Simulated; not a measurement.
# Amorphous InGaZnO₄ at 5.72 g/cm³: density of states by PBEsol, PBE, r²SCAN and HSE06

Amorphous InGaZnO₄ at 5.72 g/cm³. The cell has 84 atoms. It was melted and quenched with a machine-learned potential, then relaxed with PBE. The same atoms were then run with PBEsol, PBE, r²SCAN and HSE06, each at the Γ point alone. Each curve has its zero at its own highest filled level.

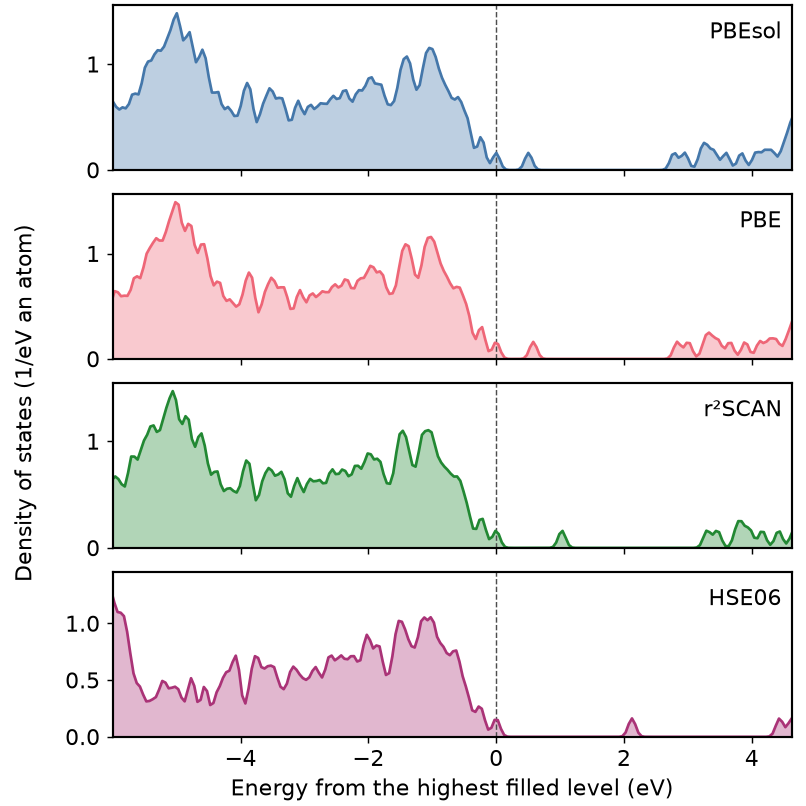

| functional | gap (eV) |
| --- | --- |
| PBEsol | 0.51 |
| PBE | 0.58 |
| r²SCAN | 1.03 |
| HSE06 | 2.12 |

The lone PBEsol peak at 0.5 eV is a single level: the Γ point catches only the bottom of that band here and with the other functionals, and more k-points would fill the empty stretch above it. From PBEsol to HSE06 the gap grows by 1.61 eV, from 0.51 to 2.12 eV. Spin–orbit coupling is left out.

Values given without a source come from calculations.

What the underlying runs cost (SCF and DOS, ZnInGaO4, 84 atoms, k-mesh 1×1×1), all on 4 threads of Arm Neoverse V1, shared host:

| level | cutoff | wall time |
| --- | --- | --- |
| PBE | 420 eV | 28 s |
| HSE06 | 420 eV | 8.4 min |
| r2SCAN | 500 eV | 68 s |
| PBEsol | 420 eV | 28 s |
